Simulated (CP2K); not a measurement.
# GeSiH6 (SMILES [SiH3][GeH3]) at PBE/DZVP-MOLOPT-SR-GTH (core potential)

Aim: the energy change on altering one bond length of GeSiH6 at PBE/DZVP-MOLOPT-SR-GTH (core potential), from 2 runs. 

The calculation is run with CP2K 2026.2.

2 further runs of the same task are left out: 2 set aside as unsound or not needed. Runs told in other sessions of the task aren't counted.

## (1) The structure to begin with

The species is GeSiH6 (8 atoms), meant as a singlet with charge 0. As SMILES, `[SiH3][GeH3]`. The coordinates come from a PBE0-D4/def2-TZVP relaxation.

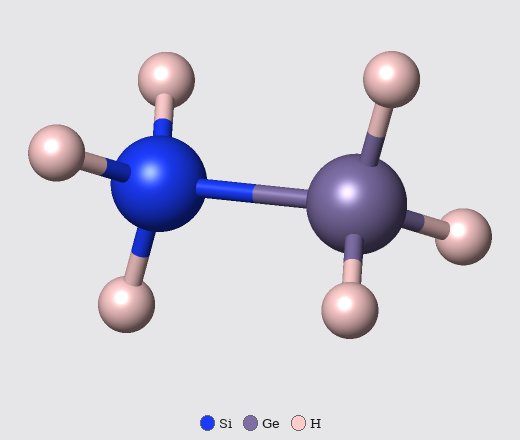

The structure, seen from a chosen angle (silicon blue, germanium purple, hydrogen pink).

## (2) The energy at PBE/DZVP-MOLOPT-SR-GTH (core potential)

Input file job.inp:

```
&GLOBAL
 PROJECT job
 RUN_TYPE ENERGY
 PRINT_LEVEL MEDIUM
&END GLOBAL
&FORCE_EVAL
 METHOD QS
 &DFT
  BASIS_SET_FILE_NAME BASIS_MOLOPT
  POTENTIAL_FILE_NAME GTH_POTENTIALS
  &QS
   METHOD GPW
   EPS_DEFAULT 1.0E-10
  &END QS
  # plane-wave cutoff in Ry
  &MGRID
   CUTOFF 400
   REL_CUTOFF 50
   NGRIDS 4
  &END MGRID
  # no periodic images
  &POISSON
   PERIODIC NONE
   POISSON_SOLVER MULTIPOLE
  &END POISSON
  # self-consistent field
  &SCF
   SCF_GUESS ATOMIC
   EPS_SCF 1.0E-06
   MAX_SCF 30
   &OT
    MINIMIZER DIIS
    PRECONDITIONER FULL_SINGLE_INVERSE
   &END OT
   &OUTER_SCF
    EPS_SCF 1.0E-06
    MAX_SCF 5
   &END OUTER_SCF
  &END SCF
  # functional
  &XC
   &XC_FUNCTIONAL PBE
   &END XC_FUNCTIONAL
  &END XC
  # extra output
  &PRINT
   &MOMENTS
    PERIODIC F
    REFERENCE COM
    MAX_MOMENT 1
   &END MOMENTS
   &MO_CUBES
    NLUMO 5
    NHOMO -1
    WRITE_CUBE F
   &END MO_CUBES
   &HIRSHFELD OFF
   &END HIRSHFELD
  &END PRINT
 &END DFT
 # structure
 &SUBSYS
  # vacuum box
  &CELL
   ABC 10.8 10.1 11
   PERIODIC NONE
  &END CELL
  &COORD
   SCALED T
   Si   0.44940741   0.54033168   0.40788636
   Ge   0.54629630   0.46307426   0.58857727
   H    0.32179630   0.58693564   0.43509545
   H    0.44254630   0.43192574   0.31669545
   H    0.52139815   0.65201485   0.35541364
   H    0.55457407   0.57469802   0.68330455
   H    0.67820370   0.41389604   0.56145909
   H    0.47231481   0.34798515   0.64427727
  &END COORD
  &KIND Si
   BASIS_SET DZVP-MOLOPT-SR-GTH-q4
   POTENTIAL GTH-PBE-q4
  &END KIND
  &KIND Ge
   BASIS_SET DZVP-MOLOPT-SR-GTH-q4
   POTENTIAL GTH-PBE-q4
  &END KIND
  &KIND H
   BASIS_SET DZVP-MOLOPT-SR-GTH-q1
   POTENTIAL GTH-PBE-q1
  &END KIND
 &END SUBSYS
&END FORCE_EVAL
```

Started as:

```bash
OMP_NUM_THREADS=1 cp2k.psmp job.inp > job.out
```

What it wrote:

```text
CP2K| version string:                                       CP2K version 2026.2
[...]
 GLOBAL| Method name                                                        CP2K
[...]
 GLOBAL| Run type                                                         ENERGY
[...]
 DFT| Spin restricted Kohn-Sham (RKS) calculation                            RKS
 DFT| Multiplicity                                                             1
[...]
 DFT| Charge                                                                   0
[...]
 FUNCTIONAL| PBE:
 QS| Method:                                                                 GPW
[...]
 QS| Density cutoff [a.u.]:                                                200.0
[...]
 QS| Relative density cutoff [a.u.]:                                        25.0
[...]
                             - Atoms:                                          8
[...]
                             - Spherical basis functions:                     56
[...]
 Number of electrons:                                                         14
[...]
     1 OT DIIS     0.80E-01    1.4     0.12642306       -10.8576190774 -1.09E+01
[...]
    14 OT DIIS     0.80E-01    1.5     0.00000049       -11.3311561746 -5.89E-11
  *** SCF run converged in    14 steps ***
[...]
  Overlap energy of the core charge distribution:               0.00000188296298
  Self energy of the core charge distribution:                -27.07920038206487
  Core Hamiltonian energy:                                      7.09313202067155
  Hartree energy:                                              13.07991648336685
  Exchange-correlation energy:                                 -4.42500617956627
  Total energy:                                               -11.33115617462975
[...]
                     Mulliken Population Analysis
 #  Atom  Element  Kind  Atomic population                           Net charge
       1     Si       1          4.262336                             -0.262336
       2     Ge       2          4.153442                             -0.153442
       3     H        3          0.938693                              0.061307
       4     H        3          0.938799                              0.061201
       5     H        3          0.938769                              0.061231
       6     H        3          0.922716                              0.077284
       7     H        3          0.922593                              0.077407
       8     H        3          0.922654                              0.077346
 # Total charge                             14.000000                  0.000000
[...]
  Dipole moment [Debye]
    X=  0.1027745E+00 Y= -0.7709052E-01 Z=  0.1950130E+00  Total=      0.2335286
[...]
 HOMO - LUMO gap [eV] :    7.050062
 ENERGY| Total FORCE_EVAL ( QS ) energy [hartree]            -11.331156174629754
[...]
```

Wall time 23 s (1 thread of Arm Neoverse V2, shared host); peak memory 0.91 GiB.

## (3) The distorted shape

Input file gas.inp:

```
&GLOBAL
   PROJECT gas
   RUN_TYPE ENERGY
   PRINT_LEVEL MEDIUM
&END GLOBAL
&FORCE_EVAL
   METHOD QUICKSTEP
   &DFT
      BASIS_SET_FILE_NAME BASIS_MOLOPT
      POTENTIAL_FILE_NAME GTH_POTENTIALS
      CHARGE 0
      MULTIPLICITY 1
      &QS
         METHOD GPW
         EPS_DEFAULT 1.0E-10
      &END QS
      # real-space grids
      &MGRID
         CUTOFF 400
         REL_CUTOFF 50
         NGRIDS 4
      &END MGRID
      &POISSON
         PERIODIC NONE
         POISSON_SOLVER MULTIPOLE
      &END POISSON
      &SCF
         SCF_GUESS ATOMIC
         EPS_SCF 1.0E-06
         MAX_SCF 80
         ADDED_MOS 10
         &DIAGONALIZATION
            ALGORITHM STANDARD
         &END DIAGONALIZATION
         &MIXING
            METHOD BROYDEN_MIXING
            ALPHA 0.2
            NBUFFER 8
         &END MIXING
      &END SCF
      &XC
         &XC_FUNCTIONAL PBE
         &END XC_FUNCTIONAL
      &END XC
      &PRINT
         &MOMENTS
            PERIODIC F
            REFERENCE COM
            MAX_MOMENT 1
         &END MOMENTS
         &MO ON
            ENERGIES T
            OCCUPATION_NUMBERS T
            NDIGITS 6
            &EACH
               QS_SCF 0
            &END EACH
            ADD_LAST NUMERIC
         &END MO
         &HIRSHFELD OFF
         &END HIRSHFELD
      &END PRINT
   &END DFT
   &SUBSYS
      # box in angstrom
      &CELL
         ABC [angstrom] 10.8 10.6 11
         PERIODIC NONE
      &END CELL
      &COORD
         Si    -0.905431    -0.177473    -0.721614
         Ge     0.140969    -0.957773     1.265986
         H     -2.283631     0.293227    -0.422314
         H     -0.979531    -1.272373    -1.724714
         H      0.260800     1.514500    -1.587400
         H      0.230369     0.169627     2.307986
         H      1.565569    -1.454473     0.967686
         H     -0.658031    -2.120173     1.878686
      &END COORD
      &TOPOLOGY
         &CENTER_COORDINATES
         &END CENTER_COORDINATES
      &END TOPOLOGY
      &KIND Si
         BASIS_SET DZVP-MOLOPT-SR-GTH-q4
         POTENTIAL GTH-PBE-q4
      &END KIND
      &KIND Ge
         BASIS_SET DZVP-MOLOPT-SR-GTH-q4
         POTENTIAL GTH-PBE-q4
      &END KIND
      &KIND H
         BASIS_SET DZVP-MOLOPT-SR-GTH-q1
         POTENTIAL GTH-PBE-q1
      &END KIND
   &END SUBSYS
&END FORCE_EVAL
```

Started as:

```bash
OMP_NUM_THREADS=1 cp2k.psmp gas.inp > gas.out
```

What it wrote (excerpt; [...] marks lines left out):

```text
CP2K| version string:                                       CP2K version 2026.2
[...]
 GLOBAL| Method name                                                        CP2K
[...]
 GLOBAL| Run type                                                         ENERGY
[...]
 DFT| Spin restricted Kohn-Sham (RKS) calculation                            RKS
 DFT| Multiplicity                                                             1
[...]
 DFT| Charge                                                                   0
[...]
 FUNCTIONAL| PBE:
 QS| Method:                                                                 GPW
[...]
 QS| Density cutoff [a.u.]:                                                200.0
[...]
 QS| Relative density cutoff [a.u.]:                                        25.0
[...]
                             - Atoms:                                          8
[...]
                             - Spherical basis functions:                     56
[...]
 Number of electrons:                                                         14
[...]
     1 NoMix/Diag. 0.20E+00    1.4     0.99632592       -10.4261900777 -1.04E+01
[...]
    18 Broy./Diag. 0.20E+00    1.8     0.00000027       -11.2532690928 -1.77E-06
  *** SCF run converged in    18 steps ***
[...]
  Overlap energy of the core charge distribution:               0.00000187420030
  Self energy of the core charge distribution:                -27.07920038206487
  Core Hamiltonian energy:                                      6.93295379249257
  Hartree energy:                                              13.22612747831669
  Exchange-correlation energy:                                 -4.33315185577393
  Total energy:                                               -11.25326909282924
[...]
                     Mulliken Population Analysis
 #  Atom  Element  Kind  Atomic population                           Net charge
       1     Si       1          4.418684                             -0.418684
       2     Ge       2          4.125118                             -0.125118
       3     H        3          0.926433                              0.073567
       4     H        3          0.926589                              0.073411
[...]
  Dipole moment [Debye]
    X=  0.1690986E+00 Y= -0.1565725E+00 Z=  0.3621627E+00  Total=      0.4292681
 ENERGY| Total FORCE_EVAL ( QS ) energy [hartree]            -11.253269092829242
[...]
```

Wall time 33 s (1 thread of Arm Neoverse V2, shared host); peak memory 1.7 GiB.

## (4) Outcome

Level: PBE/DZVP-MOLOPT-SR-GTH (core potential).

```
                                                          quantity         value
                                         first shape: total energy  -11.33116 Eh
                                        first shape: dipole moment        0.23 D
                                          first shape: HOMO energy      -6.97 eV
                                          first shape: LUMO energy       0.08 eV
                                        first shape: HOMO–LUMO gap       7.05 eV
                                     distorted shape: total energy  -11.25327 Eh
                                    distorted shape: dipole moment        0.43 D
                                      distorted shape: HOMO energy      -6.47 eV
                                      distorted shape: LUMO energy      -1.59 eV
                                    distorted shape: HOMO–LUMO gap       4.88 eV
energy change with the Si1–H5 bond stretched from 1.487 to 2.230 Å      2.119 eV
```

**Reading.** With the Si1–H5 bond stretched from 1.487 to 2.230 Å the energy rises by 2.12 eV (204 kJ/mol). The first shape isn't relaxed at this level, so the change isn't measured from a minimum.
